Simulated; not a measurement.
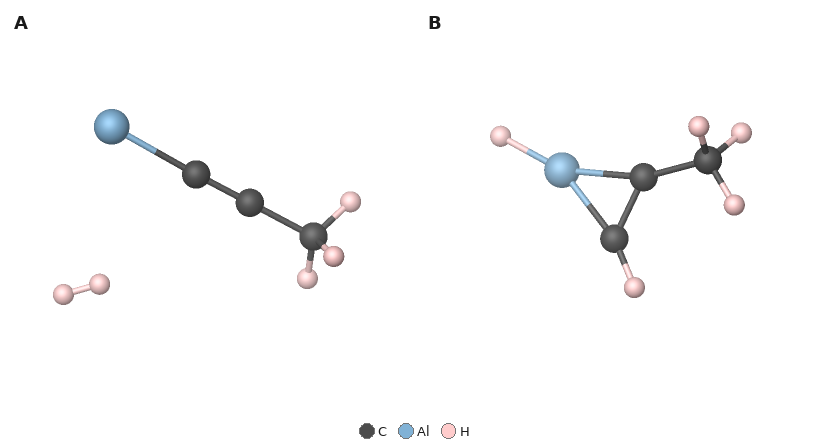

2 stationary structures of one formula. Geometries: PBE0-D4/def2-TZVP. Electronic energies: RHF-CCSD(T) (frozen core)/def2-TZVPP, without zero-point energy. No frequency run is at hand to confirm each as a minimum. Each is one conformer, not always the lowest.

> Rank them by energy, lowest first.

B is lowest; A lies 11.7 kcal/mol above it.

Of two timed runs behind this (CCSD(T)/def2-TZVPP; inputs of 9 atoms), the shorter needed 31 s of wall time and the longer 33 s, on 2 threads of Intel Xeon Platinum 8488C. The hosts were shared, and the program was a development build.
